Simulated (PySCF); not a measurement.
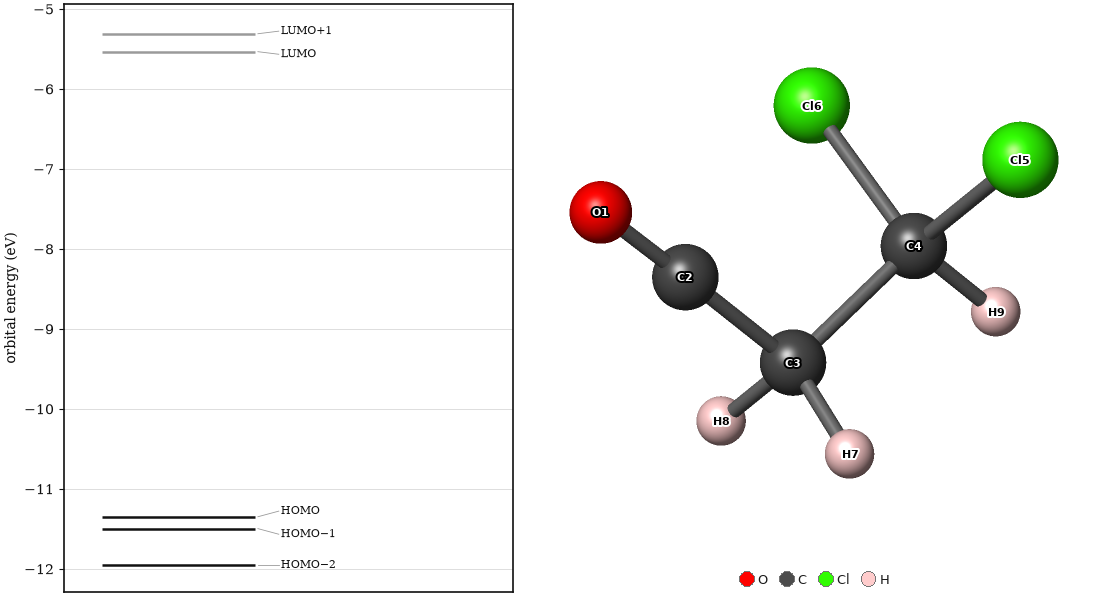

C₃H₃Cl₂O⁺, SMILES [O+]#CCC(Cl)Cl. Kohn-Sham orbital energies near the frontier, PBE0/def2-SVPD (IEF-PCM benzene), PySCF 2.14.0, at a PBE0-D3(BJ)/def2-SVP geometry (no frequency check); empty levels in grey, levels within 0.03 eV side by side.

Q: Where do the frontier orbitals lie?

A: HOMO at −11.35 eV, LUMO at −5.53 eV, 5.82 eV apart.

Q: On which atoms do HOMO and LUMO mostly sit?

A: HOMO: Cl6/Cl5 48 % each. LUMO: C2 44 %, O1 33 %, C3 9 % (Löwdin shares).

Q: List the levels with the atoms that carry most of them (a dash for levels above zero or within 0.03 eV of another, where shares mean little).

A:
```
orbital  energy (eV)               Löwdin shares
 LUMO+1        −5.31   C2 45 %, O1 33 %, C3 11 %
   LUMO        −5.53    C2 44 %, O1 33 %, C3 9 %
   HOMO       −11.35           Cl6/Cl5 48 % each
 HOMO−1       −11.50  Cl6/Cl5 38 % each, C4 12 %
 HOMO−2       −11.95   Cl5/Cl6 43 % each, C4 8 %
```

Note: one conformer of a flexible molecule.

Cost: the TDDFT PBE0/def2-SVPD run behind this (9 atoms in its input) needed 35 s of wall time on one thread of Intel Xeon at 2.5 GHz, with a peak memory of 0.77 GiB. The host was shared with other jobs, which can slow a run.
